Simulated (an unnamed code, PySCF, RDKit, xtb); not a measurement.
# CH3AlClMg−: a search for the lowest isomer, part 2 of 3

Given the formula CH3AlClMg− (charge -1) and nothing else, which arrangement of the atoms is the most stable in the gas at 298.15 K, and what are its properties?

xtb, the unnamed code and PySCF; isolated molecules. The steps go on from the part before.

## Step 6: Third filter: density-functional geometries

6 candidates are relaxed at PBE0-D3(BJ)/def2-SVPD (chosen among the lowest in one piece). The first, c250ar:

Contents of input.yaml:

```yaml
crystal:
  periodic: [false, false, false]
  atoms:
    - symbol: C
      position_ang: [-0.480516, -1.226779, 0.836750]
    - symbol: Al
      position_ang: [-0.857190, -1.692254, -0.910147]
    - symbol: Cl
      position_ang: [3.514366, 0.163682, 0.072738]
    - symbol: Mg
      position_ang: [1.354144, -0.645889, 0.171567]
    - symbol: H
      position_ang: [-1.922491, -2.295672, -1.970547]
    - symbol: H
      position_ang: [0.603293, -1.271752, -1.668306]
    - symbol: H
      position_ang: [-1.066220, -1.281028, 1.763720]
basis:
  gaussian:
    orbitals: def2-SVPD
total_charge: -1
hamiltonian:
  xc: {name: PBE0}
  dispersion: d3bj
scf:
  lower_state_search: off
relax:
  f_tol: 0.003
```

Started as:

```bash
$ dft run input.yaml --threads 2 --pin off --max-ram 4350MiB --events-out events.jsonl --progress --plain --runs-dir runs
```

Output (excerpt; [...] marks lines left out):

```text
Warning: RAYON_NUM_THREADS=2 ignored (pool sized by the plan → 2); use --threads N
[...]
Functional definition: PBE0
  name "PBE0"
[...]
1150 factors; integrals over basis functions are off by at most 2.3e-4 eV
[...]
mean field -25632.19155192 eV, -941.9656654095 hartree, gradient 1.6e-6 eV, S^2 0.000000; 0 other end points of the search recorded, 0 dependent functions left out
[...]
Atom 3 at     1.352956    -0.644221     0.183430 Å, force     0.000846     0.000287    -0.000199 eV/Å
Atom 4 at    -1.928552    -2.296113    -1.960856 Å, force     0.000062     0.000118     0.000039 eV/Å
Atom 5 at     0.603452    -1.273912    -1.679719 Å, force    -0.000040     0.000056    -0.000007 eV/Å
Atom 6 at    -1.060356    -1.279557     1.759322 Å, force     0.000205     0.000150    -0.000030 eV/Å
Dipole moment:     0.355438     0.125585    -0.057963 e Å
Checks for a lower state left out: stability, starts, cluster_reference, orbital_swaps, neighbouring_geometries, increment
```

Run time: 11 s. Hardware: 2 threads of Arm Neoverse V2, shared host.

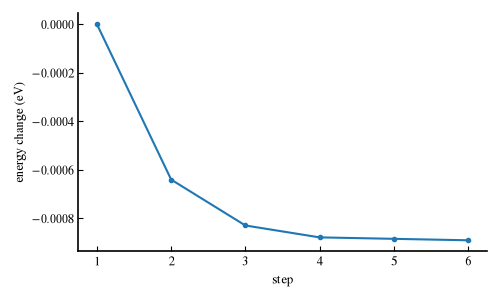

Energy along the run, all evaluated steps.

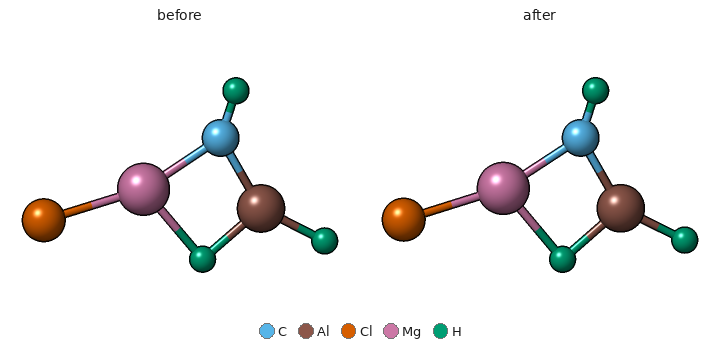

Before and after, at one scale.

After the run. Bond lengths: C1–Al2 1.842 Å, C1–Mg4 2.030 Å, Cl3–Mg4 2.308 Å, Al2–H5 1.618 Å, Al2–H6 1.698 Å, C1–H7 1.096 Å. Some angles: Al2–C1–Mg4 87.3°, C1–Mg4–Cl3 163.8°, C1–Al2–H5 147.2°, C1–Al2–H6 101.1°, Al2–C1–H7 133.1°.

## Step 7: Ranking at PBE0-D3(BJ)/def2-SVPD

| label | spin | r2SCAN-D4/def2-SVPD (kcal/mol) | PBE0-D3(BJ)/def2-SVPD, relaxed (kcal/mol) | time | note |
| --- | --- | --- | --- | --- | --- |
| c784 | singlet | 5.8 | 0.0 | 26 s |  |
| c135a | singlet | 0.0 | 2.0 | 28 s | rearranged to [Al][CH2][MgH][Cl] ‡ |
| c746a | singlet | 17.9 | 7.9 | 23 s |  |
| c374ar | singlet | 1.7 | 10.6 | 11 s |  |
| c250ar | singlet | -1.2 | 11.6 | 11 s |  |
| c606a | singlet | 17.4 | 14.4 | 34 s |  |

‡ marks the bonded skeleton alone, with all bonds drawn single: no Lewis structure was assigned that passes a check against the bond lengths.

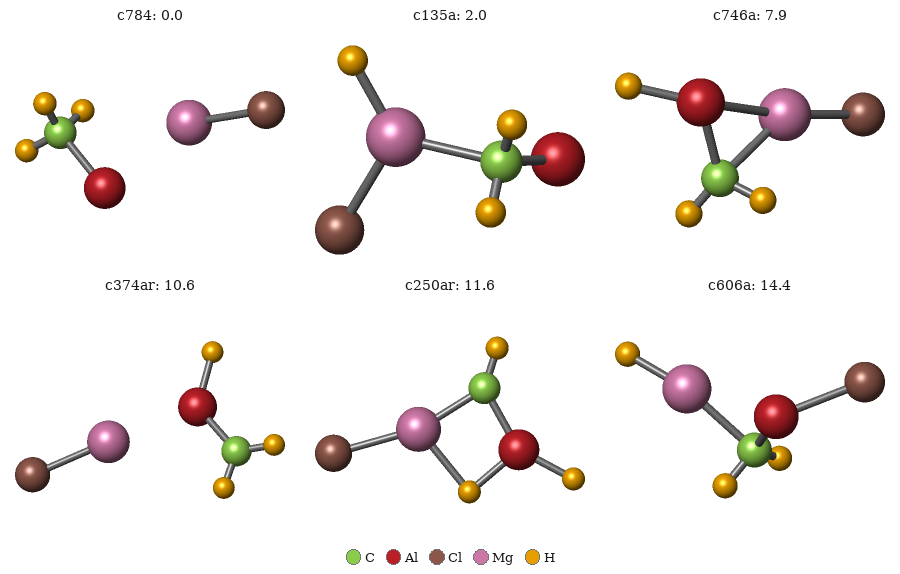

The relaxed structures, with energies at PBE0-D3(BJ)/def2-SVPD in kcal/mol.

## Step 8: Harmonic analysis of the finalists

The lowest few in one piece go on as finalists (c374ar, c250ar, c606a drop out). Harmonic vibrations at PBE0-D3(BJ)/def2-SVPD test each finalist and give the zero-point energy and the thermal terms. The first, c784:

Contents of input.yaml:

```yaml
basis:
  gaussian:
    orbitals: def2-SVPD
crystal:
  periodic: [false, false, false]
  atoms:
    - {symbol: C, position_ang: [-1.185398, -0.153749, 0.937831]}
    - {symbol: Al, position_ang: [0.787339, 0.390013, 0.890624]}
    - {symbol: Cl, position_ang: [2.680201, 0.865216, -3.961431]}
    - {symbol: Mg, position_ang: [1.310975, 0.505048, -2.060335]}
    - {symbol: H, position_ang: [-1.550788, -0.248360, 1.975962]}
    - {symbol: H, position_ang: [-1.829104, 0.582654, 0.423004]}
    - {symbol: H, position_ang: [-1.364677, -1.119173, 0.430694]}
phonons: {}
total_charge: -1
hamiltonian:
  xc: pbe0
  dispersion: d3bj
scf:
  lower_state_search: off
```

Started as:

```bash
$ dft run input.yaml --threads 2 --pin off --max-ram 4350MiB --events-out events.jsonl --progress --plain --runs-dir runs
```

Output (excerpt; [...] marks lines left out):

```text
Warning: RAYON_NUM_THREADS=2 ignored (pool sized by the plan → 2); use --threads N
[... 2 set-up lines as earlier in the session ...]
[...]
1149 factors; integrals over basis functions are off by at most 2.0e-4 eV
[...]
mean field -25632.69974278 eV, -941.9843410791 hartree, gradient 5.8e-6 eV, S^2 0.000000; 0 other end points of the search recorded, 0 dependent functions left out
[...]
Atom 5 at    -1.829104     0.582654     0.423004 Å, force    -0.000768     0.000054     0.000300 eV/Å
Atom 6 at    -1.364677    -1.119173     0.430694 Å, force     0.000754    -0.000537     0.000548 eV/Å
Dipole moment:    -0.379042    -0.106486    -0.152615 e Å
Vibrations: 39.18 42.25 111.29 114.42 169.03 353.22 437.99 520.96 612.42 1143.89 1397.66 1405.00 2995.10 3088.90 3092.89 cm⁻¹, zero-point energy 0.962378 eV
Checks for a lower state left out: stability, starts, cluster_reference, orbital_swaps, neighbouring_geometries, increment
```

It took 63 s on 2 threads of Arm Neoverse V2, shared host.

## Step 9: Thermal terms of the finalists

At 298.15 K and 1 atm, ideal gas, rigid rotor and harmonic oscillator:

| label | SMILES | spin | point group | lowest mode (cm⁻¹) | zero-point (kcal/mol) | G − E (kcal/mol) |
| --- | --- | --- | --- | --- | --- | --- |
| c784 | [CH3][Al][Mg][Cl] ‡ | singlet | Cs | 39 | 22.2 | 0.7 |
| c135a | [Al][CH2][MgH][Cl] ‡ | singlet | C1 | 23 | 18.3 | -2.9 |
| c746a | [Cl][Mg]1[CH2][AlH]1 ‡ | singlet | C1 | 87 | 19.4 | -0.7 |

Chiral structures get −RT ln 2 for their mirror image.

‡ marks the bonded skeleton alone, with all bonds drawn single: no Lewis structure was assigned that passes a check against the bond lengths.

## Step 10: Energies at the top level

Each finalist gets a single point at CCSD(T)/def2-SVPD + MP2/def2-TZVPPD - MP2/def2-SVPD.

c784, CCSD(T)/def2-SVPD:

Contents of input.yaml:

```yaml
crystal:
  periodic: [false, false, false]
  atoms:
    - symbol: C
      position_ang: [-1.185398, -0.153749, 0.937831]
    - symbol: Al
      position_ang: [0.787339, 0.390013, 0.890624]
    - symbol: Cl
      position_ang: [2.680201, 0.865216, -3.961431]
    - symbol: Mg
      position_ang: [1.310975, 0.505048, -2.060335]
    - symbol: H
      position_ang: [-1.550788, -0.248360, 1.975962]
    - symbol: H
      position_ang: [-1.829104, 0.582654, 0.423004]
    - symbol: H
      position_ang: [-1.364677, -1.119173, 0.430694]
basis:
  gaussian:
    orbitals: def2-SVPD
total_charge: -1
correlation:
  method: ccsd_t
  frozen_orbitals: {C: 1, Cl: 5, Mg: 1, H: 0, Al: 5}
```

Started as:

```bash
$ dft run input.yaml --threads 2 --pin off --max-ram 4350MiB --events-out events.jsonl --progress --plain --runs-dir runs
```

Output (excerpt; [...] marks lines left out):

```text
Warning: RAYON_NUM_THREADS=2 ignored (pool sized by the plan → 2); use --threads N
Functional definition: HF
  name "HF"
[...]
1053 factors; integrals over basis functions are off by at most 1.2e-3 eV
[...]
mean field -25589.75050529 eV, -940.4059857134 hartree, gradient 2.9e-6 eV, S^2 0.000000; 4 other end points of the search recorded, 0 dependent functions left out; unrestricted orbitals would lower it
[...]
reference -25589.75050529 eV, -940.4059857134 hartree; 14, 14 occupied and 90, 90 virtual orbitals, 1053 factors
second order -11.09450999 eV of doubles, -0.00000000 eV of singles
cycle   1  -12.40280047 eV  change   -2.3e-1 eV  update   2.9e-2
[...]
cycle   9  -12.42148231 eV  change   -4.9e-6 eV  update   1.8e-5
perturbative correction -0.43243356 eV, -0.0158916402 hartree
Total energy: -25602.60442115 eV, -940.8783584088 hartree
```

It took 13 s on 2 threads of Arm Neoverse V2, shared host; peak memory 0.56 GiB.

## Step 11: c784 at MP2/def2-TZVPPD

input.yaml: that of step 10 with these lines changed.

```diff
@@ -18,7 +18,4 @@
 basis:
-  gaussian:
-    orbitals: def2-SVPD
+  gaussian: {orbitals: def2-TZVPPD.json}
 total_charge: -1
-correlation:
-  method: ccsd_t
-  frozen_orbitals: {C: 1, Cl: 5, Mg: 1, H: 0, Al: 5}
+correlation: {method: mp2, frozen_orbitals: {C: 1, Cl: 5, Mg: 1, H: 0, Al: 5}}
```

The basis set def2-TZVPPD is read from a file made from the Basis Set Exchange's data (not shown).

Started as:

```bash
$ dft run input.yaml --threads 2 --pin off --max-ram 4350MiB --events-out events.jsonl --progress --plain --runs-dir runs
```

Output (excerpt; [...] marks lines left out):

```text
Warning: RAYON_NUM_THREADS=2 ignored (pool sized by the plan → 2); use --threads N
[... 2 set-up lines as earlier in the session ...]
[...]
1369 factors; integrals over basis functions are off by at most 1.0e-3 eV
[...]
mean field -25599.11778072 eV, -940.7502267364 hartree, gradient 1.7e-6 eV, S^2 0.000000; 4 other end points of the search recorded, 0 dependent functions left out; unrestricted orbitals would lower it
12 core orbitals not correlated, not the lowest: weight in the atoms' cores, before any rotation towards them, 1.000 or more for the frozen orbitals, at most 0.000 for the correlated occupied ones
reference -25599.11778072 eV, -940.7502267364 hartree; 14, 14 occupied and 196, 196 virtual orbitals, 1369 factors
second order -17.70501958 eV of doubles, -0.00000000 eV of singles
Total energy: -25616.82280030 eV, -941.4008742050 hartree
```

Wall time 7.2 s (2 threads of Arm Neoverse V2, shared host).

## Step 12: c135a at CCSD(T)/def2-SVPD

Contents of input.yaml:

```yaml
crystal:
  periodic: [false, false, false]
  atoms:
    - {symbol: C, position_ang: [2.591088, 0.616816, 0.868121]}
    - {symbol: Al, position_ang: [4.304837, 1.034903, 0.155110]}
    - {symbol: Cl, position_ang: [2.326857, -3.017415, -0.139822]}
    - {symbol: Mg, position_ang: [1.541649, -0.816664, -0.436029]}
    - {symbol: H, position_ang: [2.568686, -0.006380, 1.786404]}
    - {symbol: H, position_ang: [1.851630, 1.438041, 0.954976]}
    - {symbol: H, position_ang: [0.184609, -0.457324, -1.505944]}
basis:
  gaussian:
    orbitals: def2-SVPD
total_charge: -1
correlation:
  method: ccsd_t
  frozen_orbitals: {C: 1, Cl: 5, Mg: 1, H: 0, Al: 5}
```

Started as:

```bash
$ dft run input.yaml --threads 2 --pin off --max-ram 4350MiB --events-out events.jsonl --progress --plain --runs-dir runs
```

Output (excerpt; [...] marks lines left out):

```text
Warning: RAYON_NUM_THREADS=2 ignored (pool sized by the plan → 2); use --threads N
[... 2 set-up lines as earlier in the session ...]
[...]
1055 factors; integrals over basis functions are off by at most 1.1e-3 eV
[...]
mean field -25589.85496266 eV, -940.4098244510 hartree, gradient 1.0e-6 eV, S^2 0.000000; 1 other end points of the search recorded, 0 dependent functions left out; unrestricted orbitals would lower it
12 core orbitals not correlated, not the lowest: weight in the atoms' cores, before any rotation towards them, 1.000 or more for the frozen orbitals, at most 0.000 for the correlated occupied ones
reference -25589.85496266 eV, -940.4098244510 hartree; 14, 14 occupied and 90, 90 virtual orbitals, 1055 factors
second order -11.20993051 eV of doubles, -0.00000000 eV of singles
cycle   1  -11.99024958 eV  change   -7.8e-1 eV  update   9.6e-2
[...]
cycle  10  -12.42734145 eV  change    3.4e-5 eV  update   3.3e-5
perturbative correction -0.42456846 eV, -0.0156026031 hartree
Total energy: -25602.70687257 eV, -940.8821234289 hartree
```

Run time: 8.7 s. Hardware: 2 threads of Arm Neoverse V2, shared host; peak memory 0.56 GiB.

For c784, c135a, c746a the log finds that unrestricted Hartree-Fock orbitals lie lower, a sign to watch the closed-shell reference there.

## Step 13: Free energies and the winner

Energies in kcal/mol from c135a; G adds the thermal terms to the CCSD(T)/def2-SVPD + MP2/def2-TZVPPD - MP2/def2-SVPD energy.

| label | SMILES | spin | PBE0-D3(BJ)/def2-SVPD | HF/def2-SVPD | MP2/def2-SVPD | CCSD(T)/def2-SVPD + MP2/def2-TZVPPD - MP2/def2-SVPD | G | share at equilibrium | T1 |
| --- | --- | --- | --- | --- | --- | --- | --- | --- | --- |
| c135a | [Al][CH2][MgH][Cl] ‡ | singlet | 0.0 | 0.0 | 0.0 | 0.0 | 0.0 | 100.0 % | 0.012 |
| c784 | [CH3][Al][Mg][Cl] ‡ | singlet | -2.0 | 2.4 | 5.1 | 2.3 | 5.9 | < 0.1 % | 0.013 |
| c746a | [Cl][Mg]1[CH2][AlH]1 ‡ | singlet | 5.9 | 13.9 | 8.2 | 7.6 | 9.9 | < 0.1 % | 0.014 |

‡ marks the bonded skeleton alone, with all bonds drawn single: no Lewis structure was assigned that passes a check against the bond lengths.

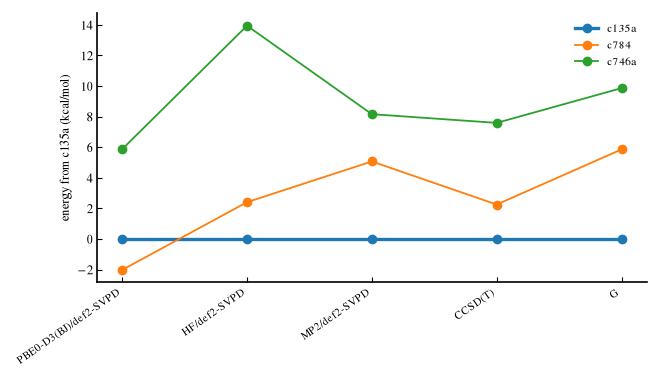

The finalists at each level, measured from c135a.

Lowest found: c135a, `[Al][CH2][MgH][Cl]` ‡, a singlet of point group C1. Bond lengths: C1–Al2 1.903 Å, C1–Mg4 2.204 Å, Cl3–Mg4 2.355 Å, C1–H5 1.110 Å, C1–H6 1.108 Å, Mg4–H7 1.765 Å. Angles: Al2–C1–Mg4 110.5°, C1–Mg4–Cl3 112.0°, Al2–C1–H5 116.8°, Al2–C1–H6 117.9°, Mg4–C1–H5 96.6°, Mg4–C1–H6 102.2°, C1–Mg4–H7 126.3°, Cl3–Mg4–H7 121.5°, H5–C1–H6 109.7°.

```xyz
7

C     2.5911    0.6168    0.8681
Al    4.3048    1.0349    0.1551
Cl    2.3269   -3.0174   -0.1398
Mg    1.5416   -0.8167   -0.4360
H     2.5687   -0.0064    1.7864
H     1.8516    1.4380    0.9550
H     0.1846   -0.4573   -1.5059
```

‡ marks the bonded skeleton alone, with all bonds drawn single: no Lewis structure was assigned that passes a check against the bond lengths.

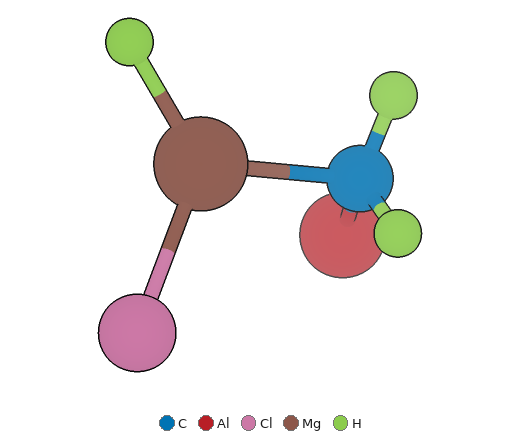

The lowest structure found, seen from a chosen angle (carbon blue, aluminium red, chlorine pink, magnesium brown, hydrogen green).

## Step 14: Density, orbitals and dipole (PBE0/def2-TZVPD)

Contents of input.yaml:

```yaml
crystal:
  periodic: [false, false, false]
  atoms:
    - symbol: C
      position_ang: [2.591088, 0.616816, 0.868121]
    - symbol: Al
      position_ang: [4.304837, 1.034903, 0.155110]
    - symbol: Cl
      position_ang: [2.326857, -3.017415, -0.139822]
    - symbol: Mg
      position_ang: [1.541649, -0.816664, -0.436029]
    - symbol: H
      position_ang: [2.568686, -0.006380, 1.786404]
    - symbol: H
      position_ang: [1.851630, 1.438041, 0.954976]
    - symbol: H
      position_ang: [0.184609, -0.457324, -1.505944]
basis:
  gaussian:
    orbitals: def2-TZVPD
total_charge: -1
magnetization:
  spin_polarized: false
hamiltonian:
  xc: pbe0
output: {forces: true, orbitals: {seedname: orbitals}}
```

Started as:

```bash
$ dft run input.yaml --threads 2 --pin off --max-ram 4350MiB --events-out events.jsonl --progress --plain --runs-dir runs
```

Output (excerpt; [...] marks lines left out):

```text
Warning: RAYON_NUM_THREADS=2 ignored (pool sized by the plan → 2); use --threads N
[... 2 set-up lines as earlier in the session ...]
[...]
1237 factors; their error is unknown
[...]
mean field -25641.98020194 eV, -942.3253916628 hartree, gradient 1.5e-5 eV, S^2 0.000000; 0 other end points of the search recorded, 0 dependent functions left out
[...]
reference -25641.98024958 eV, -942.3253934136 hartree; 26, 26 occupied and 162, 162 virtual orbitals, 1237 factors
[...]
Atom 2 at     2.326857    -3.017415    -0.139822 Å, force    -0.093290     0.203909    -0.038485 eV/Å
Atom 3 at     1.541649    -0.816664    -0.436029 Å, force     0.156602    -0.186846     0.083480 eV/Å
Atom 4 at     2.568686    -0.006380     1.786404 Å, force    -0.008552     0.138095    -0.217792 eV/Å
Atom 5 at     1.851630     1.438041     0.954976 Å, force     0.166033    -0.195833    -0.023656 eV/Å
Atom 6 at     0.184609    -0.457324    -1.505944 Å, force    -0.003651     0.009636     0.002978 eV/Å
Dipole moment:     0.159373     0.206560     0.430031 e Å
```

Run time: 4.5 s. Hardware: 2 threads of Arm Neoverse V2, shared host.

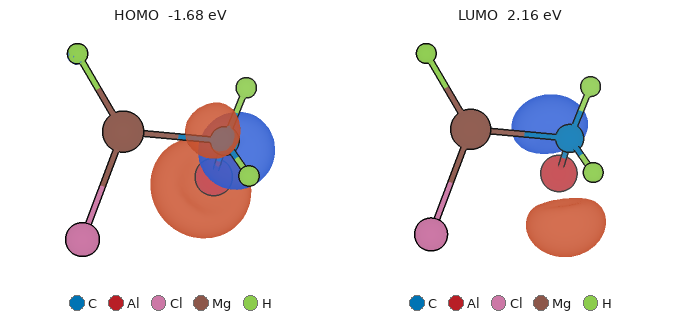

Frontier orbitals of this run, surfaces at ±0.2 Å^-3/2.

[end of part 2 of 3]
